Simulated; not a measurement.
# Current against voltage: (C≡C)2 chain with direct metal-carbon ends, between Al atomic chains

Is the junction ohmic, and where does the voltage drop?

Program: an electronic-structure code. Level of theory: DFT PBE, plane waves, PAW; relaxation of a junction, electrodes held but for their tips, in the first sound run; inputs show where later runs differ. Results are calculated unless marked as measured.

**1. Starting point**

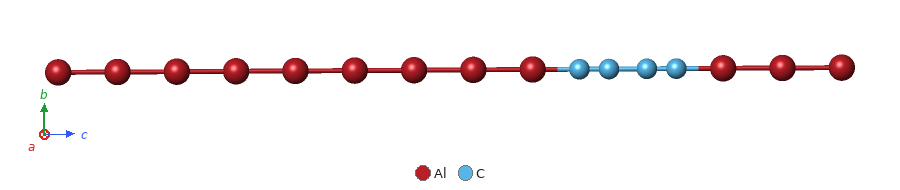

Start, viewed in part; aluminium red, carbon blue. Drawn is a stretch of 32 Å of the 85 Å that the atoms span along c, seen along the normal of the bc plane.

The cell holds 38 atoms: 34 Al and 4 C. Cell: a = 6.000 Å, b = 6.000 Å, c = 98.862 Å, α = 90.0°, β = 90.0°, γ = 90.0°. Electrodes: Al atomic chain; the apex atoms were set 7.742 Å apart; the free molecule is C#CC#C. Regions: lower lead, 17 atoms (17 Al); bridge, 4 atoms (4 C); upper lead, 17 atoms (17 Al). Vacuum lies along a, b and c.

**2. Relaxation of the scattering region**

The bridge and the electrodes' tips relax, while 30 atoms stay at the lead's spacing, so that the ends still repeat as a lead. The cutoff is set under the files' recommended one to save time.

Contents of input.yaml:

```yaml
crystal:
  lattice:
    - [6.0, 0.0, 0.0]
    - [0.0, 6.0, 0.0]
    - [0.0, 0.0, 98.8621785951]
  atoms:
    - { symbol: Al, position: [0.500000227, 0.500000116, 0.0] }
    - { symbol: Al, position: [0.500000227, 0.500000116, 0.024377371] }
    - { symbol: Al, position: [0.500000227, 0.500000116, 0.048754742] }
    - { symbol: Al, position: [0.500000227, 0.500000116, 0.073132113] }
    - { symbol: Al, position: [0.500000227, 0.500000116, 0.097509484] }
    - { symbol: Al, position: [0.500000227, 0.500000116, 0.121886855] }
    - { symbol: Al, position: [0.500000227, 0.500000116, 0.146264226] }
    - { symbol: Al, position: [0.500000227, 0.500000116, 0.170641597] }
    - { symbol: Al, position: [0.500000227, 0.500000116, 0.195018968] }
    - { symbol: Al, position: [0.500000227, 0.500000116, 0.219396339] }
    - { symbol: Al, position: [0.500000227, 0.500000116, 0.243773709] }
    - { symbol: Al, position: [0.500000227, 0.500000116, 0.26815108] }
    - { symbol: Al, position: [0.500000227, 0.500000116, 0.292528451] }
    - { symbol: Al, position: [0.500000227, 0.500000116, 0.316905822] }
    - { symbol: Al, position: [0.500000227, 0.500000116, 0.341283193] }
    - { symbol: Al, position: [0.500000227, 0.500000116, 0.365660564] }
    - { symbol: Al, position: [0.500000227, 0.500000116, 0.390037935] }
    - { symbol: C, position: [0.500000037, 0.499999948, 0.40926723] }
    - { symbol: C, position: [0.49999991, 0.499999884, 0.421405485] }
    - { symbol: C, position: [0.499999773, 0.499999948, 0.436983232] }
    - { symbol: C, position: [0.499999908, 0.500000097, 0.449121486] }
    - { symbol: Al, position: [0.500000227, 0.500000116, 0.468350781] }
    - { symbol: Al, position: [0.500000227, 0.500000116, 0.492728152] }
    - { symbol: Al, position: [0.500000227, 0.500000116, 0.517105523] }
    - { symbol: Al, position: [0.500000227, 0.500000116, 0.541482894] }
    - { symbol: Al, position: [0.500000227, 0.500000116, 0.565860265] }
    - { symbol: Al, position: [0.500000227, 0.500000116, 0.590237636] }
    - { symbol: Al, position: [0.500000227, 0.500000116, 0.614615007] }
    - { symbol: Al, position: [0.500000227, 0.500000116, 0.638992378] }
    - { symbol: Al, position: [0.500000227, 0.500000116, 0.663369749] }
    - { symbol: Al, position: [0.500000227, 0.500000116, 0.68774712] }
    - { symbol: Al, position: [0.500000227, 0.500000116, 0.712124491] }
    - { symbol: Al, position: [0.500000227, 0.500000116, 0.736501862] }
    - { symbol: Al, position: [0.500000227, 0.500000116, 0.760879233] }
    - { symbol: Al, position: [0.500000227, 0.500000116, 0.785256604] }
    - { symbol: Al, position: [0.500000227, 0.500000116, 0.809633975] }
    - { symbol: Al, position: [0.500000227, 0.500000116, 0.834011346] }
    - { symbol: Al, position: [0.500000227, 0.500000116, 0.858388717] }
kpoints:
  mp_grid: { grid: [1, 1, 1] }
scf:
  occupations: { method: fermi_dirac, width: 0.1 }
hamiltonian:
  xc: pbe
relax:
  constraints:
    - { sites: [0, 1, 2, 3, 4, 5, 6, 7, 8, 9, 10, 11, 12, 13, 14, 23, 24, 25, 26, 27, 28, 29, 30, 31, 32, 33, 34, 35, 36, 37] }
  f_tol: 0.07
  max_steps: 30
basis:
  ecutwfc: "340 eV"
```

Command:

```sh
$ dft run input.yaml --threads 4 --pin off --max-ram 16384MiB --backend cpu --events-out ev --progress --plain --runs-dir out
```

Numbers of over 12 decimals in the logs are rounded to 6 here.

The program printed:

```text
Warning: the atoms were moved onto the symmetric positions of the space group found under crystal.symmetry.tolerance 1.0e-5 (fractional; no operation is sought that the atoms, as they stand in a round, miss by more than twice it, and no atom is moved by as much as it), and the run uses the moved positions. Before a round's move an operation carried an atom to 5.37e-6 Å from where it should land, the largest such dist [...]
Warning: basis.ecutwfc = 340 eV is below the records' recommended 420 eV, and the density's cutoff is lower with it unless basis.ecutrho_ratio is high enough to keep the records' density cutoff: compare with a run at a higher cutoff
Engine: dft, aarch64-unknown-linux-gnu
Pseudopotentials: kind: paw
Pseudopotential: Al, paw, valence charge 3, recommended cutoff 420 eV (normal), Al.paw
Pseudopotential: C, paw, valence charge 4, recommended cutoff 420 eV (normal), C.paw
Functional definition: PBE
  parameter kappa = 0.804
  parameter beta = 0.066725
  exchange = pbe_x(kappa = kappa, mu = beta*pi^2/3)
  correlation = pbe_c(beta = beta)
Crystal: 38 atoms, lattice volume = 3559.038 Å³
Basis set: ecut = 340 eV, 50429 PW (Γ), exchange–correlation on 80×80×1200 points (8 copies of the dense FFT grid, shifted against one another)
Bands: 97, of which v1, the nominal top of the filled ones, is band 59 counted from 1 (58 counted from 0)
Symmetry: 16 space group operations
Space group: P4/mmm (ITA 123), of the structure as read, at distance tolerance 1.5e-4 Å
k-points: 1
Non-local potential: Al, projectors of the file, l = 0: 2, l = 1: 2, l = 2: 1
Non-local potential: C, projectors of the file, l = 0: 2, l = 1: 2, l = 2: 1
PAW form: soft (Blöchl's): semilocal exchange-correlation on the pseudo side does not see the compensation charge
PAW one-centre angular grid: Al, 110 points (default); XC on 64 Gauss nodes
PAW one-centre angular grid: C, 110 points (default); XC on 64 Gauss nodes
Initial density: superposition of atomic densities (neutral atoms: chi_scale 0, normalization atom), corrected by the library's trained network
Initial wavefunctions: pseudopotential atomic-orbital guess
Functional: x = pbe(κ = 0.804, μ = 0.219515), c = pbe(β = 0.066725)
SCF iter   1: F=—  HF=-19202.556486 eV  |F-HF|=—  |Δ(HF+E_count)|=         —  Δρ=4.21e-3  dr2=3.26e1  ethr=1.77e-3  ⟨swp⟩=9.0  Hψ=572  notcnv=0
preconditioner: auto → LDOS  [metal: Δε(μ)=0.161 eV  Ē_g=4.368 eV  σ=0.100 eV  W_gap=0.38  n_scr=248 (ndim 8)  ℏωp=6.6 eV  f_vac=0.305  D(μ)=46.47/eV (n_scr^D=240)  β→1.0]
SCF iter   2: F=—  HF=-19202.182587 eV  |F-HF|=—  |Δ(HF+E_count)|=   3.74e-1  Δρ=2.04e-3  dr2=1.72e0  ethr=1.77e-3  ⟨swp⟩=6.0  Hψ=201  notcnv=0  defer=1
SCF iter   3: F=—  HF=-19202.139124 eV  |F-HF|=—  |Δ(HF+E_count)|=   4.35e-2  Δρ=8.49e-4  dr2=2.01e-1  ethr=1.46e-3  ⟨swp⟩=2.0  Hψ=153  notcnv=0
SCF iter   4: F=—  HF=-19202.131683 eV  |F-HF|=—  |Δ(HF+E_count)|=   7.44e-3  Δρ=4.74e-4  dr2=3.44e-2  ethr=1.70e-4  ⟨swp⟩=2.0  Hψ=146  notcnv=0
SCF iter   5: F=—  HF=-19202.130524 eV  |F-HF|=—  |Δ(HF+E_count)|=   1.16e-3  Δρ=2.27e-4  dr2=6.34e-3  ethr=2.91e-5  ⟨swp⟩=2.0  Hψ=132  notcnv=0
SCF iter   6: F=—  HF=-19202.130235 eV  |F-HF|=—  |Δ(HF+E_count)|=   2.89e-4  Δρ=6.22e-5  dr2=1.24e-3  ethr=5.38e-6  ⟨swp⟩=2.0  Hψ=131  notcnv=0
SCF iter   7: F=—  HF=-19202.130247 eV  |F-HF|=—  |Δ(HF+E_count)|=   1.25e-5  Δρ=3.18e-5  dr2=2.96e-4  ethr=1.05e-6  ⟨swp⟩=2.0  Hψ=99  notcnv=0
SCF iter   8: F=-19202.130234 eV  HF=-19202.130243 eV  |F-HF|=8.65e-6  |Δ(HF+E_count)|=   4.50e-6  Δρ=9.73e-6  dr2=1.41e-5  ethr=8.47e-8  ⟨swp⟩=4.0  Hψ=327  notcnv=0
SCF 1 converged in 8 iterations: F = -19202.130234 eV  dr2 = 1.41e-5
  greatest PAW one-centre occupation: 0.695 electrons in one spin orbital (limit 2), on the C atom at site 17 (counted from 0), in its partial waves of l = 0
relax step   1: F+E_penalty+E_count = -19202.13023428 eV  Δ(F+E_penalty+E_count) = +0.000e0 eV  max|allowed force component| = 8.811e0 eV/Å  Δτ_max = 0.0000 Å  (8 SCF iters, dr2 threshold 1.00e-4 eV, accepted)
Initial density: handed on by an earlier stage of this run
Initial wavefunctions: those handed on with the density
iter 1 solved again at ethr=8.40e-4 eV; its pass at ethr=3.10e-3 eV (dr2=9.91e-1 eV) is discarded
SCF iter   1: F=—  HF=-19202.980512 eV  |F-HF|=—  |Δ(HF+E_count)|=         —  Δρ=3.88e-3  dr2=1.10e0  ethr=8.40e-4  ⟨swp⟩=1.0  Hψ=329  notcnv=0
eigensolver tolerance schedule calibrated: the retry pair's looser diagonalisation under-reported the residual by θ = 0.10 (0.18/decade); ethr = c·dr2/N_el runs at the constant in force after the calibration composes with the one it found (an armed cap, an earlier calibration), c = 3.2e-2
preconditioner: auto → LDOS  [metal: Δε(μ)=0.097 eV  Ē_g=4.350 eV  σ=0.100 eV  W_gap=0.24  n_scr=248 (ndim 8)  ℏωp=6.6 eV  f_vac=0.366  D(μ)=52.91/eV (n_scr^D=298)  β→1.0]
SCF iter   2: F=—  HF=-19202.851345 eV  |F-HF|=—  |Δ(HF+E_count)|=   1.29e-1  Δρ=2.11e-3  dr2=2.46e-1  ethr=2.97e-4  ⟨swp⟩=3.0  Hψ=227  notcnv=0
SCF iter   3: F=—  HF=-19202.808787 eV  |F-HF|=—  |Δ(HF+E_count)|=   4.26e-2  Δρ=3.20e-4  dr2=1.28e-2  ethr=6.65e-5  ⟨swp⟩=3.0  Hψ=242  notcnv=0
SCF iter   4: F=—  HF=-19202.807521 eV  |F-HF|=—  |Δ(HF+E_count)|=   1.27e-3  Δρ=8.25e-5  dr2=3.44e-3  ethr=3.44e-6  ⟨swp⟩=2.0  Hψ=132  notcnv=0
SCF iter   5: F=—  HF=-19202.807448 eV  |F-HF|=—  |Δ(HF+E_count)|=   7.30e-5  Δρ=4.18e-5  dr2=1.18e-3  ethr=9.30e-7  ⟨swp⟩=1.0  Hψ=97  notcnv=0
SCF iter   6: F=-19202.807429 eV  HF=-19202.807441 eV  |F-HF|=1.19e-5  |Δ(HF+E_count)|=   7.01e-6  Δρ=7.35e-6  dr2=1.37e-5  ethr=2.70e-8  ⟨swp⟩=4.0  Hψ=355  notcnv=0
SCF 2 converged in 6 iterations: F = -19202.807429 eV  dr2 = 1.37e-5
  greatest PAW one-centre occupation: 0.688 electrons in one spin orbital (limit 2), on the C atom at site 18 (counted from 0), in its partial waves of l = 0
relax step   2: F+E_penalty+E_count = -19202.80742871 eV  Δ(F+E_penalty+E_count) = -6.772e-1 eV  max|allowed force component| = 3.649e0 eV/Å  Δτ_max = 0.0625 Å  (6 SCF iters, dr2 threshold 1.00e-4 eV, accepted)
iter 1 solved again at ethr=1.02e-3 eV; its pass at ethr=3.10e-3 eV (dr2=1.20e0 eV) is discarded
SCF iter   1: F=—  HF=-19203.069284 eV  |F-HF|=—  |Δ(HF+E_count)|=         —  Δρ=3.74e-3  dr2=1.25e0  ethr=1.02e-3  ⟨swp⟩=1.0  Hψ=329  notcnv=0
preconditioner: auto → LDOS  [metal: Δε(μ)=0.086 eV  Ē_g=4.348 eV  σ=0.100 eV  W_gap=0.21  n_scr=248 (ndim 8)  ℏωp=6.6 eV  f_vac=0.366  D(μ)=52.96/eV (n_scr^D=298)  β→1.0]
SCF iter   2: F=—  HF=-19202.909707 eV  |F-HF|=—  |Δ(HF+E_count)|=   1.60e-1  Δρ=1.34e-3  dr2=1.86e-1  ethr=1.02e-3  ⟨swp⟩=2.0  Hψ=188  notcnv=0
SCF iter   3: F=—  HF=-19202.899564 eV  |F-HF|=—  |Δ(HF+E_count)|=   1.01e-2  Δρ=3.19e-4  dr2=1.35e-2  ethr=1.58e-4  ⟨swp⟩=2.0  Hψ=148  notcnv=0
SCF iter   4: F=—  HF=-19202.898268 eV  |F-HF|=—  |Δ(HF+E_count)|=   1.30e-3  Δρ=1.04e-4  dr2=3.03e-3  ethr=1.15e-5  ⟨swp⟩=2.0  Hψ=133  notcnv=0
SCF iter   5: F=—  HF=-19202.898150 eV  |F-HF|=—  |Δ(HF+E_count)|=   1.18e-4  Δρ=3.41e-5  dr2=7.24e-4  ethr=2.57e-6  ⟨swp⟩=2.0  Hψ=99  notcnv=0
SCF iter   6: F=-19202.898143 eV  HF=-19202.898162 eV  |F-HF|=1.89e-5  |Δ(HF+E_count)|=   1.17e-5  Δρ=1.77e-5  dr2=2.32e-5  ethr=8.47e-8  ⟨swp⟩=4.0  Hψ=346  notcnv=0
SCF 3 converged in 6 iterations: F = -19202.898143 eV  dr2 = 2.32e-5
  greatest PAW one-centre occupation: 0.707 electrons in one spin orbital (limit 2), on the C atom at site 19 (counted from 0), in its partial waves of l = 0
relax step   3: F+E_penalty+E_count = -19202.89814281 eV  Δ(F+E_penalty+E_count) = -9.071e-2 eV  max|allowed force component| = 1.306e0 eV/Å  Δτ_max = 0.0555 Å  (6 SCF iters, dr2 threshold 1.00e-4 eV, accepted)
[...]
relax step   4: F+E_penalty+E_count = -19202.94020998 eV  Δ(F+E_penalty+E_count) = -4.207e-2 eV  max|allowed force component| = 1.297e-1 eV/Å  Δτ_max = 0.0289 Å  (6 SCF iters, dr2 threshold 1.00e-4 eV, accepted)
[...]
relax step   5: F+E_penalty+E_count = -19202.94129728 eV  Δ(F+E_penalty+E_count) = -1.087e-3 eV  max|allowed force component| = 7.299e-2 eV/Å  Δτ_max = 0.0129 Å  (7 SCF iters, accepted)
SCF iter   1: F=—  HF=-19202.941987 eV  |F-HF|=—  |Δ(HF+E_count)|=         —  Δρ=1.13e-4  dr2=3.30e-3  ethr=5.70e-5  ⟨swp⟩=1.0  Hψ=120  notcnv=0
preconditioner: auto → LDOS  [metal: Δε(μ)=0.106 eV  Ē_g=4.337 eV  σ=0.100 eV  W_gap=0.26  n_scr=248 (ndim 8)  ℏωp=6.6 eV  f_vac=0.366  D(μ)=52.39/eV (n_scr^D=290)  β→1.0]
SCF iter   2: F=—  HF=-19202.941837 eV  |F-HF|=—  |Δ(HF+E_count)|=   1.50e-4  Δρ=6.10e-5  dr2=2.79e-4  ethr=2.80e-6  ⟨swp⟩=2.0  Hψ=148  notcnv=0
SCF iter   3: F=—  HF=-19202.941809 eV  |F-HF|=—  |Δ(HF+E_count)|=   2.82e-5  Δρ=1.22e-5  dr2=2.65e-5  ethr=2.37e-7  ⟨swp⟩=2.0  Hψ=134  notcnv=0
SCF iter   4: F=—  HF=-19202.941688 eV  |F-HF|=—  |Δ(HF+E_count)|=   1.21e-4  Δρ=6.14e-6  dr2=5.45e-6  ethr=2.25e-8  ⟨swp⟩=2.0  Hψ=167  notcnv=0
SCF iter   5: F=—  HF=-19202.941688 eV  |F-HF|=—  |Δ(HF+E_count)|=   2.53e-7  Δρ=3.07e-6  dr2=1.04e-6  ethr=4.62e-9  ⟨swp⟩=2.0  Hψ=167  notcnv=0
SCF iter   6: F=—  HF=-19202.941688 eV  |F-HF|=—  |Δ(HF+E_count)|=   1.97e-7  Δρ=1.09e-6  dr2=1.89e-7  ethr=8.80e-10  ⟨swp⟩=3.0  Hψ=141  notcnv=0
SCF iter   7: F=-19202.941688 eV  HF=-19202.941688 eV  |F-HF|=2.74e-8  |Δ(HF+E_count)|=   1.90e-8  Δρ=5.05e-7  dr2=3.28e-8  ethr=8.47e-11  ⟨swp⟩=4.0  Hψ=278  notcnv=0
SCF 6 converged in 7 iterations: F = -19202.941688 eV  dr2 = 3.28e-8
relax step   6: F+E_penalty+E_count = -19202.94168784 eV  Δ(F+E_penalty+E_count) = -3.906e-4 eV  max|allowed force component| = 1.534e-3 eV/Å  Δτ_max = 0.0038 Å  (7 SCF iters, accepted)
SCF converged after 7 iterations
Free energy (F): -19202.941688 eV
Harris-Foulkes:  -19202.941688 eV  (|F-HF|=2.74e-8)
Internal energy: -19201.215323 eV  (E = F + TS)
E sigma→0 (E₀):  -19202.078505 eV
Entropy (-TS):   -1.726365 eV (-45.431 meV/atom)
Fermi energy:    -1.729410 eV
--- Per-component energies (eV) ---
  E_band       = -656.088333
  E_kinetic    = 1015.154162
  E_local      = -18726.106340  (includes V_loc(G=0)·N_el)
  E_nonlocal   = 493.643074
  E_hartree    = 8899.406829
  E_xc         = -1441.276785
  E_vxc        = -1082.697863  (∫ρ·V_xc dr)
  E_paw        = -16290.204866  (= ΣΔE_a)
  E_vpaw       = -154.913358  (= ΣTr[D̂ρ^β])
  E_aug_tail   = -0.000080  (compensation charges beyond the density's cutoff)
  E_ewald      = 6848.168683
  E_smearing   = -1.726365  (= −TS)
  E_closure    = 0.000000  (closes the sum)
  Σ components = -19202.941688   (vs F -19202.941688, Δ=0.00e0)
--- Forces (eV/Å), atoms counted from 1 ---
  atom   1  Al     0.00000000    -0.00000000    -1.88837249
  atom   2  Al     0.00000000     0.00000000     1.26075261
  atom   3  Al    -0.00000000    -0.00000000     0.19955656
  atom   4  Al     0.00000000     0.00000000     0.12378957
  atom   5  Al     0.00000000     0.00000000     0.12531593
  atom   6  Al     0.00000000    -0.00000000     0.05714213
  atom   7  Al     0.00000000    -0.00000000     0.02339690
  atom   8  Al     0.00000000     0.00000000     0.01995477
  atom   9  Al     0.00000000    -0.00000000     0.01340624
  atom  10  Al     0.00000000     0.00000000     0.00695737
  atom  11  Al    -0.00000000     0.00000000     0.01321450
  atom  12  Al     0.00000000     0.00000000     0.02168162
  atom  13  Al    -0.00000000     0.00000000     0.00931151
  atom  14  Al     0.00000000     0.00000000     0.04137411
  atom  15  Al    -0.00000000     0.00000000     0.46755642
  atom  16  Al     0.00000000     0.00000000     0.00134416
  atom  17  Al     0.00000000     0.00000000    -0.00153405
  atom  18  C      0.00000000     0.00000000    -0.00008007
  atom  19  C      0.00000000     0.00000000     0.00019601
  atom  20  C      0.00000000     0.00000000    -0.00019601
  atom  21  C      0.00000000     0.00000000     0.00008007
  atom  22  Al     0.00000000     0.00000000     0.00153405
  atom  23  Al     0.00000000     0.00000000    -0.00134416
  atom  24  Al    -0.00000000     0.00000000    -0.46755642
  atom  25  Al     0.00000000     0.00000000    -0.04137411
  atom  26  Al    -0.00000000     0.00000000    -0.00931151
  atom  27  Al     0.00000000     0.00000000    -0.02168162
  atom  28  Al    -0.00000000    -0.00000000    -0.01321450
  atom  29  Al     0.00000000     0.00000000    -0.00695737
  atom  30  Al    -0.00000000     0.00000000    -0.01340624
  atom  31  Al     0.00000000     0.00000000    -0.01995477
  atom  32  Al     0.00000000     0.00000000    -0.02339690
  atom  33  Al     0.00000000     0.00000000    -0.05714213
  atom  34  Al     0.00000000     0.00000000    -0.12531593
  atom  35  Al     0.00000000     0.00000000    -0.12378957
  atom  36  Al    -0.00000000    -0.00000000    -0.19955656
  atom  37  Al     0.00000000    -0.00000000    -1.26075261
  atom  38  Al     0.00000000     0.00000000     1.88837249
  max |Σ_I F_I| component: 2.22e-16 eV/Å
--- Relaxed structure (6 steps of the walk, 6 accepted, 0 SCFs on fresh bases) ---
  F+E_penalty+E_count = -19202.94168784 eV   max|allowed force component| = 1.534e-3 eV/Å
  atoms:
    - { symbol: Al, position: [0.5, 0.5, -2.1052629819447527e-10] }
    - { symbol: Al, position: [0.5, 0.5, 0.024377] }
    - { symbol: Al, position: [0.5, 0.5, 0.048755] }
    - { symbol: Al, position: [0.5, 0.5, 0.073132] }
    - { symbol: Al, position: [0.5, 0.5, 0.097509] }
    - { symbol: Al, position: [0.5, 0.5, 0.121887] }
    - { symbol: Al, position: [0.5, 0.5, 0.146264] }
    - { symbol: Al, position: [0.5, 0.5, 0.170642] }
    - { symbol: Al, position: [0.5, 0.5, 0.195019] }
    - { symbol: Al, position: [0.5, 0.5, 0.219396] }
    - { symbol: Al, position: [0.5, 0.5, 0.243774] }
    - { symbol: Al, position: [0.5, 0.5, 0.268151] }
    - { symbol: Al, position: [0.5, 0.5, 0.292528] }
    - { symbol: Al, position: [0.5, 0.5, 0.316906] }
    - { symbol: Al, position: [0.5, 0.5, 0.341283] }
    - { symbol: Al, position: [0.5, 0.5, 0.365992] }
    - { symbol: Al, position: [0.5, 0.5, 0.390796] }
    - { symbol: C, position: [0.5, 0.5, 0.409701] }
    - { symbol: C, position: [0.5, 0.5, 0.422405] }
    - { symbol: C, position: [0.5, 0.5, 0.435983] }
    - { symbol: C, position: [0.5, 0.5, 0.448688] }
    - { symbol: Al, position: [0.5, 0.5, 0.467592] }
    - { symbol: Al, position: [0.5, 0.5, 0.492397] }
    - { symbol: Al, position: [0.5, 0.5, 0.517106] }
    - { symbol: Al, position: [0.5, 0.5, 0.541483] }
    - { symbol: Al, position: [0.5, 0.5, 0.565860] }
    - { symbol: Al, position: [0.5, 0.5, 0.590238] }
    - { symbol: Al, position: [0.5, 0.5, 0.614615] }
    - { symbol: Al, position: [0.5, 0.5, 0.638992] }
    - { symbol: Al, position: [0.5, 0.5, 0.663370] }
    - { symbol: Al, position: [0.5, 0.5, 0.687747] }
    - { symbol: Al, position: [0.5, 0.5, 0.712124] }
    - { symbol: Al, position: [0.5, 0.5, 0.736502] }
    - { symbol: Al, position: [0.5, 0.5, 0.760879] }
    - { symbol: Al, position: [0.5, 0.5, 0.785257] }
    - { symbol: Al, position: [0.5, 0.5, 0.809634] }
    - { symbol: Al, position: [0.5, 0.5, 0.834011] }
    - { symbol: Al, position: [0.5, 0.5, 0.858389] }
```

The job ended after 31 s (4 threads of Arm Neoverse V1, shared host; peak memory 1.6 GiB; 1.9 min of CPU time).

[end of part 1 of 3]

[Logs are printed without paths, hosts, clocks, repeated set-up lines and the standing remarks that a program may print on its own settings, such as how far it seeks lower states.]

[Hosts, paths, dates, database ids (printed as entryN), source tags and the programs' standing remarks are cut or masked in the printed files.]
